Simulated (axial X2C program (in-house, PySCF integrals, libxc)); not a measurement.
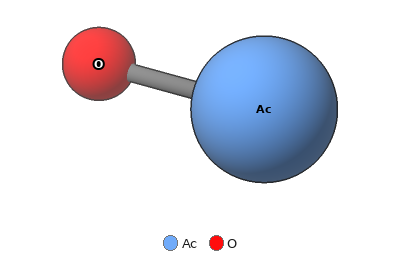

Figure 1. The molecule at the reference distance of 1.944 Å.

**AcO: relativistic diatomic calculation**

System: AcO, single determinant with M_S = 1/2 and |Λ| = 1 (not the lowest found).
Method: PBE0, spin-free X2C-1e, Ac dyall-cv3z, O dyall-av3z (cores contracted) (axial X2C program (in-house, PySCF integrals, libxc)).

### Input file
```
{"zs": [89, 8], "q": 0, "bas": ["dyall-cv3z", "dyall-av3z"], "levels": ["PBE0", "HF", "B3LYP", "BP86", "PBE"], "cc": true, "r0": 2.1, "thr": -2.0, "nmax": 140}
```

The line is the task of a batch: nuclear charges, charge, bases, the levels to run, a first guess of the distance and further settings. This report covers PBE0 without spin-orbit coupling. The log is that of the reference distance 1.944 Å, started from orbitals converged before.

Hardware: 2 threads of Arm Neoverse V2, 24 GiB of memory available, shared host.

Launched within a batch (the task file carries these settings):
```bash
python <driver script> task.json out
```

### The program's output
```
spin-free X2C-1e  PBE0
basis functions 256  fitting functions 1224  grid points 5078
iter        total energy     max residual
   1     -25787.000747364     1.30e-05
   2     -25787.000747369     1.26e-05
   3     -25787.000747372     4.50e-06
   4     -25787.000747373     2.56e-06
converged
one-electron -35444.16683659  Coulomb 9928.68391003  exact exchange -114.53981475  xc functional -350.79188167  nuclear repulsion 193.81387560
```

### The points of the curve

```csv
R (Å),E (hartree),"dipole (D; origin at the first atom, positive when the second is positive)",highest filled (eV),lowest empty (eV)
1.691,−25786.944189,−0.80,−2.17,−3.07
1.769,−25786.976132,−1.35,−2.25,−3.10
1.827,−25786.990398,−1.83,−2.31,−3.13
1.886,−25786.998148,−2.34,−2.37,−3.15
1.944,−25787.000747,−2.86,−2.44,−3.18
2.012,−25786.998736,−3.48,−2.52,−3.21
2.080,−25786.992621,−4.10,−2.61,−3.24
2.168,−25786.980532,−4.87,−2.72,−3.27
2.275,−25786.961749,−5.71,−2.87,−3.31
```

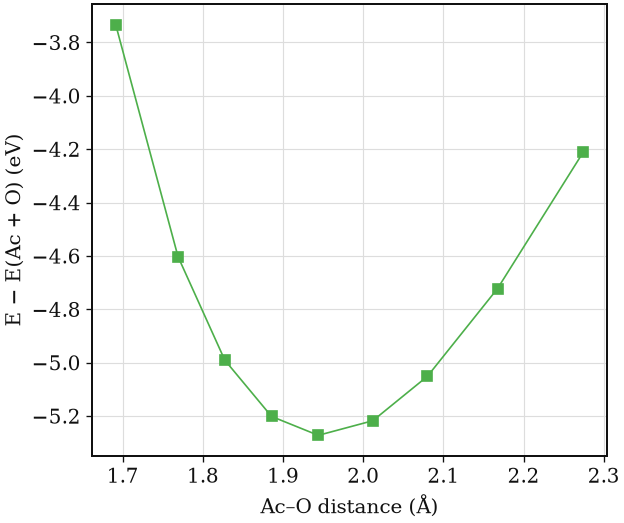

Figure 2. Energy at 9 bond lengths, for one set of occupations held fixed; the line joins the points. A polynomial of degree 6 through 9 points gives rₑ = 1.950 Å, ωₑ = 756.4 cm⁻¹, ωₑxₑ = 2.3 cm⁻¹ and Bₑ = 0.2967 cm⁻¹. The minimum lies 5.27 eV below Ac + O, each computed as one determinant at the same level.

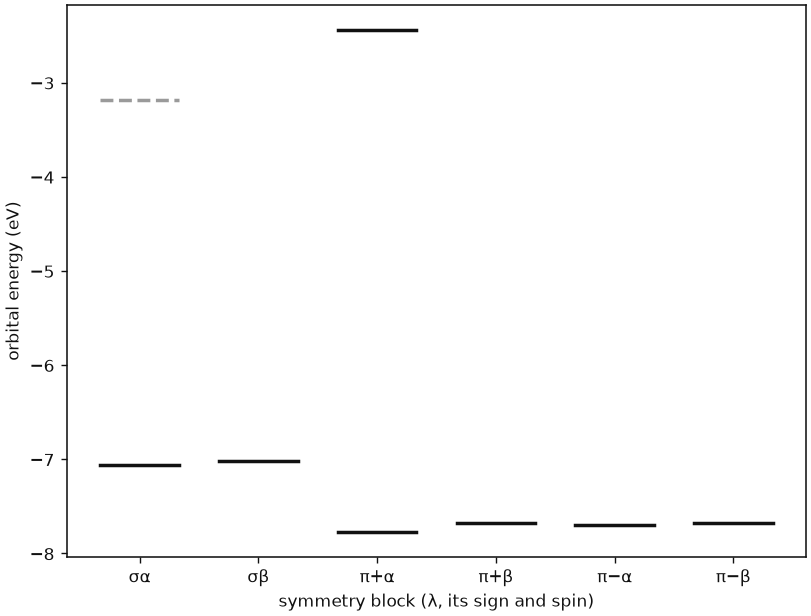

Figure 3. Orbital energies near the frontier at 1.94 Å, filled (solid) and empty (dashed); a label such as π−α means λ = −1 and α spin. The highest filled orbital (π+α; 55 % Ac p, 36 % Ac d) lies at −2.44 eV, the lowest empty one (σα; 73 % Ac s, 10 % Ac p) at −3.18 eV.

### Key numbers

| quantity | value |
| --- | --- |
| outcome | converged |
| bond length rₑ | 1.950 Å |
| ωₑ | 756.4 cm⁻¹ |
| energy at the minimum | −25787.00077 hartree |
| depth below the fragments | 5.27 eV |
| largest ⟨S²⟩ along the curve | 0.77 |
| wall time | 6.2 s (CPU time 12 s) |

### Remarks

To bear in mind: at every distance an empty level lies below a filled one, since the occupations are held fixed.
